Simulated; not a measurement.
CF$_{3}$O$_{3}$S: geometry relaxation

CF$_{3}$O$_{3}$S, multiplicity 2, computed with HF/STO-3G, UHF.

The run did not end well. The geometry was optimised with HF/STO-3G.

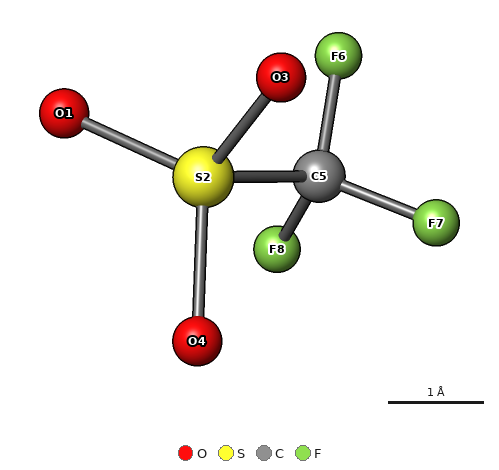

Fig. 1: The input geometry (ball-and-stick view, seen at a tilt; atoms are numbered from 1 in the order of the input). Bond lengths as drawn: C–F 1.38 Å, C–S 1.89 Å and O–S 1.78 Å.

### The input
```yaml
crystal:
  periodic: [false, false, false]
  atoms:
    - symbol: O
      position_ang: [-0.681111, -1.999476, 0.657223]
    - symbol: S
      position_ang: [0.515295, -0.856539, 0.007861]
    - symbol: O
      position_ang: [1.871908, -0.459649, 1.085563]
    - symbol: O
      position_ang: [0.923738, -1.055724, -1.710528]
    - symbol: C
      position_ang: [-0.458524, 0.762179, -0.006995]
    - symbol: F
      position_ang: [-0.884448, 1.118003, 1.251453]
    - symbol: F
      position_ang: [0.292843, 1.810321, -0.485074]
    - symbol: F
      position_ang: [-1.579701, 0.680916, -0.799503]
basis:
  gaussian: {orbitals: STO-3G}
relax: {}
hamiltonian: {xc: hf}
magnetization: {spin_polarized: true, initial_magnetization: 1}
total_charge: 0
```

Launch command:
```bash
dft run job.yaml --threads 1 --pin off --max-ram 3480MiB --events-out events.jsonl --progress --plain --runs-dir runs
```

### Output
```
The last accepted step is kept in runs//last_step.txt (removed where the run ends without a failure and the disk answers)
Functional definition: HF
  name "HF"
  exchange = exact_x
  correlation = 0
656 factors; integrals over basis functions are off by at most 4.4e-6 eV
mean field evaluation 1: about -25711.7655 eV, gradient 5.5e1 eV
mean field evaluation 2: about -25711.9918 eV, gradient 5.6e1 eV
mean field evaluation 4: about -25734.4099 eV, gradient 1.1e1 eV
mean field evaluation 8: about -25736.3549 eV, gradient 4.1e0 eV
mean field evaluation 16: about -25739.1027 eV, gradient 2.8e-1 eV
mean field evaluation 32: about -25738.3549 eV, gradient 2.4e-1 eV
mean field evaluation 64: about -25739.0366 eV, gradient 1.7e-1 eV
mean field evaluation 96: about -25739.1686 eV, gradient 3.2e-1 eV
mean field evaluation 128: about -25738.6822 eV, gradient 2.2e0 eV
mean field evaluation 160: about -25739.2254 eV, gradient 3.4e-1 eV
mean field evaluation 192: about -25737.9479 eV, gradient 2.6e0 eV
mean field evaluation 224: about -25738.8595 eV, gradient 7.1e-1 eV
mean field evaluation 256: about -25718.5564 eV, gradient 3.8e1 eV
mean field evaluation 288: about -25725.0264 eV, gradient 1.9e1 eV
mean field evaluation 320: about -25733.0004 eV, gradient 7.6e0 eV
mean field evaluation 352: about -25733.6024 eV, gradient 5.3e0 eV
mean field evaluation 384: about -25736.8752 eV, gradient 5.6e0 eV
mean field evaluation 416: about -25726.4880 eV, gradient 3.0e1 eV
mean field evaluation 448: about -25735.9413 eV, gradient 1.1e0 eV
mean field evaluation 480: about -25739.2357 eV, gradient 1.4e-4 eV
mean field evaluation 512: about -25739.0284 eV, gradient 2.5e-1 eV
mean field evaluation 544: about -25739.1502 eV, gradient 3.8e-1 eV
mean field evaluation 576: about -25736.8060 eV, gradient 6.9e0 eV
mean field evaluation 608: about -25739.2162 eV, gradient 3.6e-1 eV
mean field evaluation 640: about -25738.0995 eV, gradient 2.7e0 eV
mean field evaluation 672: about -25738.7813 eV, gradient 7.4e-1 eV
mean field evaluation 704: about -25739.1333 eV, gradient 1.4e0 eV
mean field -25739.23569614 eV, -945.8994651526 hartree, gradient 2.8e-6 eV, S^2 1.635195; 10 other end points of the search recorded, 0 dependent functions left out
the calculation of the forces begins
reference -25739.23569614 eV, -945.8994651526 hartree; 37, 36 occupied and 7, 8 virtual orbitals, 656 factors
relax step   1: F+E_penalty+E_count = -25739.23569614 eV  Δ(F+E_penalty+E_count) = +0.000e0 eV  max|allowed force component| = 2.317e0 eV/Å  Δτ_max = 0.0000 Å  (1413 SCF iters, accepted)
these checks for a lower state are left out or cut short: starts, cluster_reference, orbital_swaps, neighbouring_geometries, increment
656 factors; integrals over basis functions are off by at most 5.7e-6 eV
mean field -25739.62121434 eV, -945.9136326851 hartree, gradient 9.5e-6 eV, S^2 1.989791; 1 other end points of the search recorded, 0 dependent functions left out
[... from here on the field's lines of each further geometry are left out, up to the last ...]
relax step   2: F+E_penalty+E_count = -25739.62121434 eV  Δ(F+E_penalty+E_count) = -3.855e-1 eV  max|allowed force component| = 2.244e0 eV/Å  Δτ_max = 0.1808 Å  (140 SCF iters, accepted)
relax step   3: F+E_penalty+E_count = -25741.42990838 eV  Δ(F+E_penalty+E_count) = -1.809e0 eV  max|allowed force component| = 5.126e0 eV/Å  Δτ_max = 0.1905 Å  (314 SCF iters, accepted)
relax step   4: F+E_penalty+E_count = -25742.65637926 eV  Δ(F+E_penalty+E_count) = -1.226e0 eV  max|allowed force component| = 3.129e0 eV/Å  Δτ_max = 0.0975 Å  (270 SCF iters, accepted)
relax step   5: F+E_penalty+E_count = -25743.86913593 eV  Δ(F+E_penalty+E_count) = -1.213e0 eV  max|allowed force component| = 1.942e0 eV/Å  Δτ_max = 0.1451 Å  (322 SCF iters, accepted)
relax step   6: F+E_penalty+E_count = -25744.62612933 eV  Δ(F+E_penalty+E_count) = -7.570e-1 eV  max|allowed force component| = 1.562e0 eV/Å  Δτ_max = 0.1920 Å  (425 SCF iters, accepted)
relax step   7: F+E_penalty+E_count = -25745.09675494 eV  Δ(F+E_penalty+E_count) = -4.706e-1 eV  max|allowed force component| = 2.278e0 eV/Å  Δτ_max = 0.1950 Å  (452 SCF iters, accepted)
relax step   8: F+E_penalty+E_count = -25745.42115481 eV  Δ(F+E_penalty+E_count) = -3.244e-1 eV  max|allowed force component| = 1.451e0 eV/Å  Δτ_max = 0.1955 Å  (501 SCF iters, accepted)
relax step   9: F+E_penalty+E_count = -25745.49705673 eV  Δ(F+E_penalty+E_count) = -7.590e-2 eV  max|allowed force component| = 4.832e-1 eV/Å  Δτ_max = 0.1264 Å  (385 SCF iters, accepted)
relax step  10: F+E_penalty+E_count = -25745.52677605 eV  Δ(F+E_penalty+E_count) = -2.972e-2 eV  max|allowed force component| = 2.052e-1 eV/Å  Δτ_max = 0.2000 Å  (377 SCF iters, accepted)
relax step  11: F+E_penalty+E_count = -25745.53045300 eV  Δ(F+E_penalty+E_count) = -3.677e-3 eV  max|allowed force component| = 1.319e-1 eV/Å  Δτ_max = 0.0706 Å  (372 SCF iters, accepted)
relax step  12: F+E_penalty+E_count = -25745.53300386 eV  Δ(F+E_penalty+E_count) = -2.551e-3 eV  max|allowed force component| = 1.783e-1 eV/Å  Δτ_max = 0.1235 Å  (230 SCF iters, accepted)
relax step  13: F+E_penalty+E_count = -25745.53395918 eV  Δ(F+E_penalty+E_count) = -9.553e-4 eV  max|allowed force component| = 4.064e-2 eV/Å  Δτ_max = 0.0234 Å  (338 SCF iters, accepted)
relax step  14: F+E_penalty+E_count = -25745.53527493 eV  Δ(F+E_penalty+E_count) = -1.316e-3 eV  max|allowed force component| = 1.460e-2 eV/Å  Δτ_max = 0.0565 Å  (309 SCF iters, accepted)
relax step  15: F+E_penalty+E_count = -25745.53710140 eV  Δ(F+E_penalty+E_count) = -1.826e-3 eV  max|allowed force component| = 1.898e-1 eV/Å  Δτ_max = 0.1954 Å  (315 SCF iters, accepted)
relax step  16: F+E_penalty+E_count = -25745.53746825 eV  Δ(F+E_penalty+E_count) = -3.668e-4 eV  max|allowed force component| = 1.334e-1 eV/Å  Δτ_max = 0.0392 Å  (291 SCF iters, accepted)
relax step  17: F+E_penalty+E_count = -25745.53868444 eV  Δ(F+E_penalty+E_count) = -1.216e-3 eV  max|allowed force component| = 1.662e-2 eV/Å  Δτ_max = 0.0471 Å  (321 SCF iters, accepted)
relax step  18: F+E_penalty+E_count = -25745.53934501 eV  Δ(F+E_penalty+E_count) = -6.606e-4 eV  max|allowed force component| = 1.330e-1 eV/Å  Δτ_max = 0.1108 Å  (290 SCF iters, accepted)
relax step  19: F+E_penalty+E_count = -25745.53999734 eV  Δ(F+E_penalty+E_count) = -6.523e-4 eV  max|allowed force component| = 7.472e-2 eV/Å  Δτ_max = 0.0367 Å  (286 SCF iters, accepted)
relax step  20: F+E_penalty+E_count = -25745.54216698 eV  Δ(F+E_penalty+E_count) = -2.170e-3 eV  max|allowed force component| = 2.696e-2 eV/Å  Δτ_max = 0.1963 Å  (243 SCF iters, accepted)
relax step  21: F+E_penalty+E_count = -25745.54058374 eV  Δ(F+E_penalty+E_count) = +1.583e-3 eV  max|allowed force component| = 7.605e-2 eV/Å  Δτ_max = 0.1940 Å  (277 SCF iters, rejected (line search))
relax step  22: F+E_penalty+E_count = -25745.54253978 eV  Δ(F+E_penalty+E_count) = -3.728e-4 eV  max|allowed force component| = 3.656e-2 eV/Å  Δτ_max = 0.0416 Å  (216 SCF iters, accepted)
the calculation of the forces begins
reference -25745.54281025 eV, -946.1312473212 hartree; 37, 36 occupied and 7, 8 virtual orbitals, 656 factors
relax step  23: F+E_penalty+E_count = -25745.54281025 eV  Δ(F+E_penalty+E_count) = -2.705e-4 eV  max|allowed force component| = 2.603e-2 eV/Å  Δτ_max = 0.0497 Å  (261 SCF iters, accepted)
these checks for a lower state are left out or cut short: starts, cluster_reference, orbital_swaps, neighbouring_geometries, increment
656 factors; integrals over basis functions are off by at most 8.5e-6 eV
mean field -25745.54297128 eV, -946.1312532389 hartree, gradient 1.2e-8 eV, S^2 2.765254; 1 other end points of the search recorded, 0 dependent functions left out
the calculation of the forces begins
reference -25745.54297128 eV, -946.1312532389 hartree; 37, 36 occupied and 7, 8 virtual orbitals, 656 factors
relax step  24: F+E_penalty+E_count = -25745.54297128 eV  Δ(F+E_penalty+E_count) = -1.610e-4 eV  max|allowed force component| = 1.497e-2 eV/Å  Δτ_max = 0.0179 Å  (287 SCF iters, accepted)
```

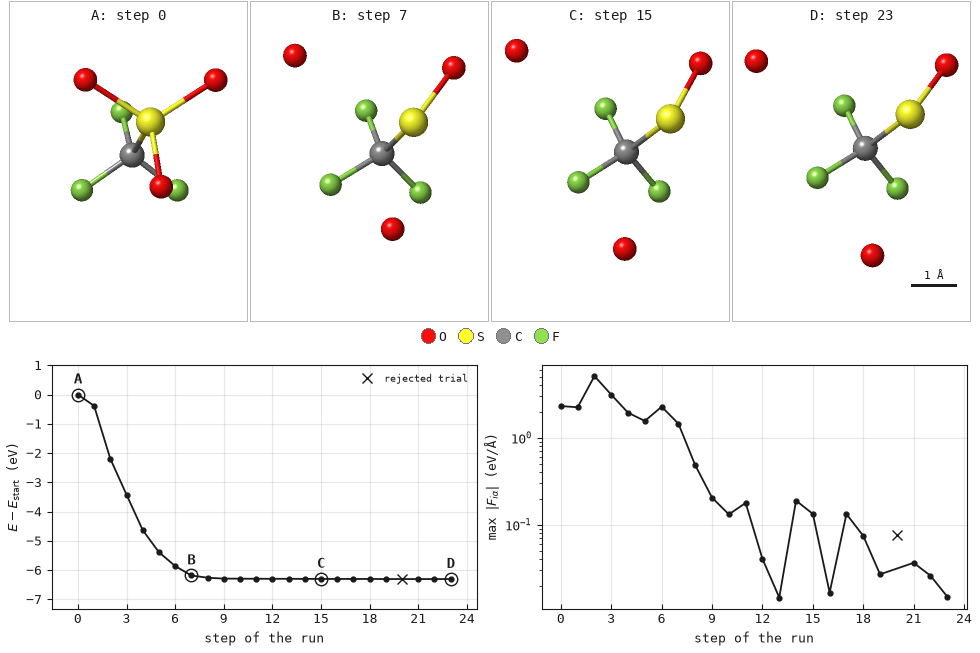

Fig. 2: Frames of the relaxation (ball-and-stick view, seen at an oblique angle) above the curves, on which the letters mark them (the first geometry is step 0 here and step 1 in the log).

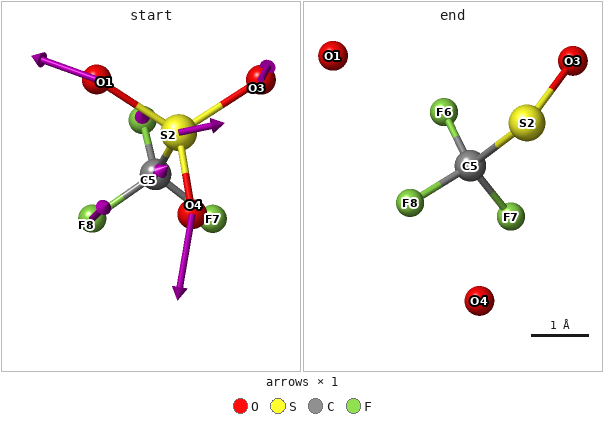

Fig. 3: Before (left) and after (right) the relaxation, at one scale (ball-and-stick view, seen at an oblique angle). The pink arrows give the displacements, at true length. The run was cut off at its time limit before the relaxation converged, so the last structure is only a point on the way. The energy falls by 6.307 eV in 23 geometry steps. Largest force component: 2.3 eV/Å at the start, 0.015 eV/Å at the end. The line search rejected the trial step at point 20 (counted from 0) and went back. The largest move after the best rigid fit is that of O4, 1.57 Å. By element the largest moves are O 1.57 Å, F 0.85 Å, S 0.84 Å, C 0.38 Å. Distances before and after: O1–S2 1.777 → 3.666 Å, S2–O4 1.777 → 3.475 Å, S2–O3 1.777 → 1.675 Å, S2–C5 1.889 → 1.852 Å. Bonds break: O1–S2 (1.78 → 3.67 Å), S2–O4 (1.78 → 3.47 Å). Among the angles that change: O3–S2–C5 101.9° → 96.9°, S2–C5–F8 112.0° → 109.7°. (Atoms are counted from 1 in the order of the input.)

```
these checks for a lower state are left out or cut short: starts, cluster_reference, orbital_swaps, neighbouring_geometries, increment
656 factors; integrals over basis functions are off by at most 8.0e-6 eV
```

### Trajectory as extended XYZ (Å, eV, eV/Å), 13 of the 24 frames kept, from step=1 to step=24
```
8
Properties=species:S:1:pos:R:3:forces:R:3 step=1 energy=-25739.23570
O    -0.6811   -1.9995    0.6572   -1.1604  -1.1012   0.8162
S     0.5153   -0.8565    0.0079   -0.4539   0.5591   0.6953
O     1.8719   -0.4596    1.0856    1.2645   0.3614   1.2231
O     0.9237   -1.0557   -1.7105    0.3383   0.0836  -2.3169
C    -0.4585    0.7622   -0.0070   -1.0151   1.7718  -0.3184
F    -0.8844    1.1180    1.2515    0.4417  -0.6741  -0.2094
F     0.2928    1.8103   -0.4851    0.1821  -0.5669   0.0366
F    -1.5797    0.6809   -0.7995    0.4029  -0.4337   0.0736
8
Properties=species:S:1:pos:R:3:forces:R:3 step=3 energy=-25741.42991
O    -0.7794   -2.0480    0.8196   -5.1256  -4.4888   3.1354
S     0.5204   -0.8709    0.0289    4.3784   4.7114  -2.0081
O     1.9178   -0.4212    1.2721    0.3514   0.4537   1.4691
O     0.8240   -0.8262   -1.9409   -0.2256  -0.1044  -3.0232
C    -0.4521    0.7597   -0.0366    1.1801  -1.5887   0.2406
F    -0.8449    1.0572    1.2340   -0.2822   0.5023   0.1002
F     0.3536    1.7455   -0.5296   -0.2336   0.3435   0.0357
F    -1.5393    0.6039   -0.8475   -0.0430   0.1710   0.0502
8
Properties=species:S:1:pos:R:3:forces:R:3 step=5 energy=-25743.86914
O    -0.9400   -2.1903    0.9169   -1.3348  -1.1802   0.7799
S     0.6660   -0.7636   -0.0103    1.8554   0.8973   0.7297
O     1.9188   -0.3876    1.3937   -0.6941   0.1194   0.1416
O     0.7824   -0.8508   -2.1506   -0.2810  -0.2164  -1.9423
C    -0.4042    0.7430   -0.0268    0.2899   0.2446   0.1020
F    -0.8444    1.0704    1.2313    0.0602   0.0376  -0.0516
F     0.3313    1.7907   -0.5231   -0.2339   0.3185   0.0855
F    -1.5097    0.5883   -0.8312    0.3383  -0.2207   0.1551
8
Properties=species:S:1:pos:R:3:forces:R:3 step=7 energy=-25745.09675
O    -1.1447   -2.3688    1.0250   -0.1893  -0.1633   0.0973
S     0.8646   -0.6727    0.0030    1.3475   0.5524   2.2778
O     1.7742   -0.2658    1.5136   -1.3108  -0.4011  -1.8878
O     0.6923   -0.9141   -2.5210   -0.0790  -0.0666  -0.5132
C    -0.2995    0.7576    0.0084   -0.4602   0.8462  -0.2864
F    -0.7984    1.0662    1.2540    0.3987  -0.1935  -0.0859
F     0.3068    1.8978   -0.4908   -0.2185  -0.4283   0.2767
F    -1.3953    0.4998   -0.7922    0.5116  -0.1459   0.1214
8
Properties=species:S:1:pos:R:3:forces:R:3 step=9 energy=-25745.49706
O    -1.3774   -2.5389    1.1470   -0.0268  -0.0177   0.0108
S     1.0084   -0.5894    0.0825   -0.2008   0.1306  -0.2333
O     1.6966   -0.1486    1.5295    0.3034   0.0521   0.4832
O     0.6567   -0.9321   -2.8321   -0.0232  -0.0089  -0.1063
C    -0.2373    0.7840    0.0319   -0.3420   0.1641  -0.4319
F    -0.7482    1.0463    1.2776    0.1150  -0.0478   0.0177
F     0.2876    1.9653   -0.4534   -0.1486  -0.4633   0.1129
F    -1.2864    0.4135   -0.7831    0.3231   0.1908   0.1469
8
Properties=species:S:1:pos:R:3:forces:R:3 step=11 energy=-25745.53045
O    -1.4034   -2.5540    1.1769   -0.0171  -0.0072   0.0063
S     1.1071   -0.5199    0.1552    0.0001  -0.0645  -0.0967
O     1.6454   -0.1319    1.6892    0.0325   0.0319   0.1023
O     0.5330   -0.9440   -3.0720   -0.0065   0.0046  -0.0043
C    -0.2069    0.7809    0.0372    0.0349  -0.0055   0.0733
F    -0.7538    1.0366    1.2688   -0.0198  -0.0218   0.0234
F     0.2841    1.9636   -0.4509    0.0559   0.1319  -0.0490
F    -1.2055    0.3687   -0.8044   -0.0800  -0.0694  -0.0554
8
Properties=species:S:1:pos:R:3:forces:R:3 step=13 energy=-25745.53396
O    -1.4594   -2.5527    1.2176   -0.0085   0.0003   0.0032
S     1.1785   -0.4782    0.1735    0.0012   0.0156   0.0094
O     1.6287   -0.1202    1.7463   -0.0036   0.0014  -0.0173
O     0.4788   -0.9243   -3.1622   -0.0025   0.0054   0.0066
C    -0.1824    0.7738    0.0348   -0.0167  -0.0080  -0.0158
F    -0.7602    1.0032    1.2578    0.0073  -0.0031  -0.0041
F     0.2693    1.9784   -0.4453   -0.0178  -0.0311   0.0055
F    -1.1533    0.3200   -0.8224    0.0406   0.0194   0.0125
8
Properties=species:S:1:pos:R:3:forces:R:3 step=14 energy=-25745.53527
O    -1.5150   -2.5511    1.2273   -0.0052   0.0029   0.0017
S     1.1987   -0.4726    0.1720   -0.0014   0.0006  -0.0139
O     1.6594   -0.0902    1.7352    0.0036   0.0065   0.0070
O     0.4785   -0.8959   -3.1475   -0.0024   0.0051   0.0059
C    -0.1782    0.7611    0.0320    0.0001  -0.0146   0.0007
F    -0.7615    0.9801    1.2542   -0.0020  -0.0004  -0.0007
F     0.2580    1.9723   -0.4444   -0.0063  -0.0051  -0.0001
F    -1.1399    0.2962   -0.8287    0.0135   0.0051  -0.0005
8
Properties=species:S:1:pos:R:3:forces:R:3 step=16 energy=-25745.53747
O    -1.7130   -2.5136    1.2598    0.0018   0.0071  -0.0014
S     1.2830   -0.4549    0.1716   -0.0850   0.0528  -0.0283
O     1.7647    0.0240    1.7004    0.0377   0.0065   0.0576
O     0.4631   -0.7763   -3.0963    0.0003   0.0023   0.0001
C    -0.1585    0.7040    0.0227   -0.0580   0.0261  -0.0667
F    -0.7739    0.8843    1.2370    0.0579  -0.0222  -0.0619
F     0.2160    1.9433   -0.4404   -0.0383  -0.1334   0.0379
F    -1.0816    0.1893   -0.8547    0.0837   0.0609   0.0628
8
Properties=species:S:1:pos:R:3:forces:R:3 step=18 energy=-25745.53935
O    -1.7879   -2.3847    1.2663    0.0031   0.0080  -0.0025
S     1.3081   -0.4725    0.1852    0.0653   0.0153   0.1103
O     1.8366    0.0948    1.6742   -0.0621  -0.0372  -0.1330
O     0.4757   -0.6774   -3.0884    0.0029   0.0002  -0.0056
C    -0.1625    0.6421    0.0240    0.0252   0.0039   0.0484
F    -0.7873    0.8069    1.2344   -0.0192  -0.0011   0.0087
F     0.1798    1.8879   -0.4377    0.0129   0.0403  -0.0134
F    -1.0626    0.1029   -0.8579   -0.0282  -0.0293  -0.0130
8
Properties=species:S:1:pos:R:3:forces:R:3 step=20 energy=-25745.54217
O    -1.8106   -2.1539    1.2789    0.0027   0.0043  -0.0023
S     1.3510   -0.4848    0.2108   -0.0101  -0.0095  -0.0188
O     1.8634    0.1388    1.6779   -0.0025   0.0083   0.0064
O     0.4839   -0.5724   -3.1640    0.0044   0.0008  -0.0012
C    -0.1669    0.5639    0.0358    0.0068  -0.0270   0.0045
F    -0.8096    0.7050    1.2396   -0.0088   0.0025   0.0159
F     0.1240    1.8225   -0.4274    0.0039   0.0212  -0.0115
F    -1.0351   -0.0192   -0.8515    0.0034  -0.0006   0.0069
8
Properties=species:S:1:pos:R:3:forces:R:3 step=22 energy=-25745.54254
O    -1.8179   -2.1130    1.2818    0.0018   0.0018  -0.0016
S     1.3507   -0.4932    0.2087   -0.0127   0.0324   0.0366
O     1.8745    0.1486    1.6655   -0.0066  -0.0156  -0.0320
O     0.5067   -0.5515   -3.1738    0.0032   0.0013   0.0002
C    -0.1724    0.5494    0.0403    0.0042  -0.0052  -0.0174
F    -0.8106    0.6911    1.2469    0.0108   0.0011  -0.0080
F     0.1111    1.8089   -0.4278   -0.0068  -0.0273   0.0095
F    -1.0421   -0.0401   -0.8416    0.0061   0.0115   0.0128
8
Properties=species:S:1:pos:R:3:forces:R:3 step=24 energy=-25745.54297
O    -1.8077   -2.0707    1.2846   -0.0009  -0.0022   0.0002
S     1.3323   -0.5151    0.2076    0.0033   0.0079   0.0150
O     1.8853    0.1513    1.6415    0.0056  -0.0064  -0.0046
O     0.5524   -0.5213   -3.1785    0.0007   0.0020   0.0020
C    -0.1854    0.5343    0.0457   -0.0065   0.0046  -0.0105
F    -0.8081    0.6938    1.2581    0.0050   0.0013  -0.0030
F     0.0999    1.7865   -0.4396    0.0026  -0.0032   0.0032
F    -1.0687   -0.0588   -0.8194   -0.0098  -0.0040  -0.0023
```

### Outcome

| quantity | value |
| --- | --- |
| outcome | stopped at the time limit |
| hardware | 1 thread of Arm Neoverse V1, 24 GiB of memory available, shared host |
| wall time | 3.3 min |
| peak memory | 0.21 GiB |

### Diagnosis

The run was cut off by its time limit, so the output is incomplete.
